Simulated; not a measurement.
System: CH8BNSi.

Input file:

```
crystal:
  periodic: [false, false, false]
  atoms:
    - {symbol: N, position_ang: [-1.920194, 0.098316, 0.187514]}
    - {symbol: C, position_ang: [-0.791750, 0.709438, -0.125763]}
    - {symbol: B, position_ang: [0.478369, 0.726490, 0.689743]}
    - {symbol: Si, position_ang: [1.351756, -0.775008, -0.411457]}
    - {symbol: H, position_ang: [-2.006770, -0.351698, 1.085079]}
    - {symbol: H, position_ang: [-2.675257, -0.020493, -0.466039]}
    - {symbol: H, position_ang: [1.233543, 1.633154, 0.434263]}
    - {symbol: H, position_ang: [-0.824559, 1.163767, -1.117507]}
    - {symbol: H, position_ang: [0.408226, 0.301086, 1.819511]}
    - {symbol: H, position_ang: [2.733936, -0.976509, 0.105561]}
    - {symbol: H, position_ang: [0.626066, -2.076576, -0.293942]}
    - {symbol: H, position_ang: [1.463635, -0.487066, -1.872864]}
basis:
  gaussian: {orbitals: def2-TZVPP}
hamiltonian: {xc: pbe0, dispersion: d4}
output: {orbitals: {seedname: orbitals}}
```

Command:

```sh
dft run in.yaml --threads 2 --pin off --events-out ev --progress --plain --max-ram 4352MiB
```

Geometry: PBE0-D4/def2-TZVP.

All numbers below come from RKS PBE0-D4/def2-TZVPP.

What can the converged electron density and electron localisation function tell about the bonding?

C–N (1.32 Å): the density is about 2.6 e/Å³ at the midpoint; the ELF peaks at about 0.90 between the atoms, as expected for localised, covalent bonding.
C–B (1.51 Å): the density is about 1.5 e/Å³ at the midpoint; the ELF peaks at about 0.95 between the atoms (a covalent bond).
N–H (1.01 Å): ρ at the midpoint is about 3 e/Å³; the ELF climbs to about 1 towards the hydrogen, as it does in any bond to H: a covalent bond by its length.
C–H (1.09 Å): the density is about 2.1 e/Å³ at the midpoint; the ELF climbs to about 1 towards the hydrogen; a covalent bond by its length.

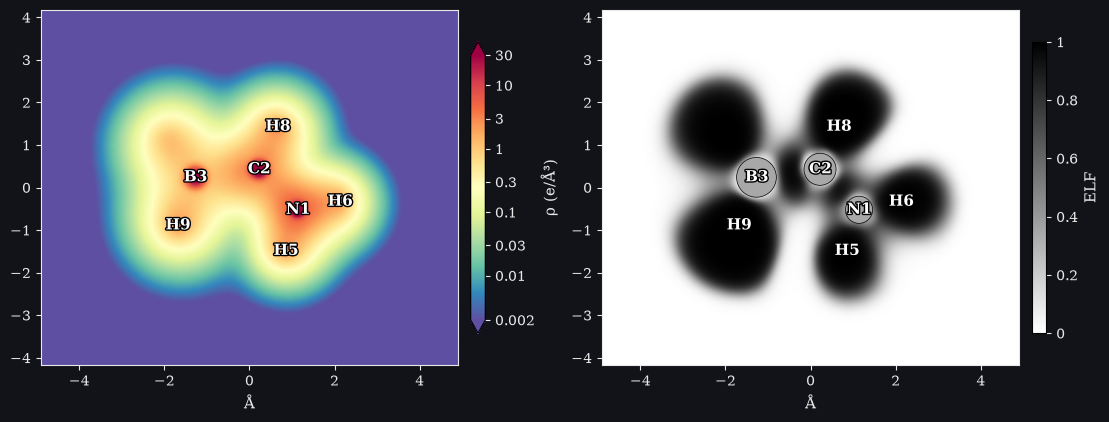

Computed electron density and electron localisation function on the plane of atoms C2, N1 and H5, in this order. Grey discs cover the atomic cores in the ELF map. 

Timing: the PBE0-D4/def2-TZVPP single point behind this (12 atoms in its input) took 5.5 s on 2 threads of Arm Neoverse V1. The host was shared with other jobs. The program was a development build.
